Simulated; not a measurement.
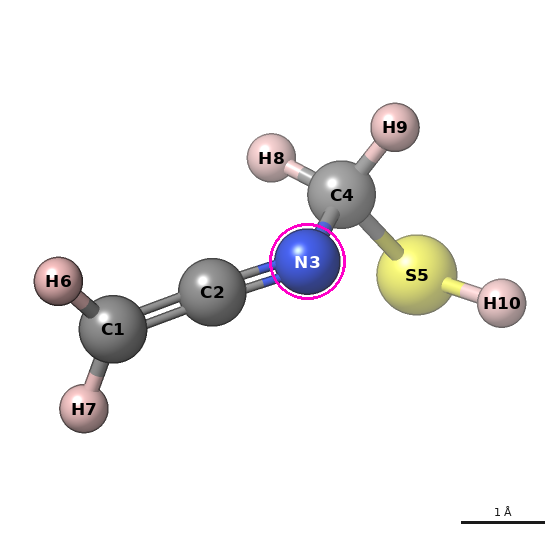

Orthographic view. Atoms fade into the background with distance from the viewer. The computed structure is the end point of a PBE-D4/def2-SVP optimisation. No frequency run is at hand to confirm it as a minimum.

Question: Which atoms are bonded to the circled atom?

Answer: The circled atom is N3; it is bonded to C2, C4.

Question: Which atom is farthest from the viewer?

Answer: S5, 1.8 Å behind the mean position.

Question: Which two atoms are farthest apart in space?

Answer: H6 and H10, 6.05 Å.

Question: Of N3 and C4, which is nearer the viewer?

Answer: N3; the bond to C4 points away from the viewer, so it looks shorter than its 1.45 Å.

The calculation behind this (10 atoms in its input) took 16 s (wall time) on 4 threads of Arm Neoverse V1. The host was shared with other jobs. The program was a development build.
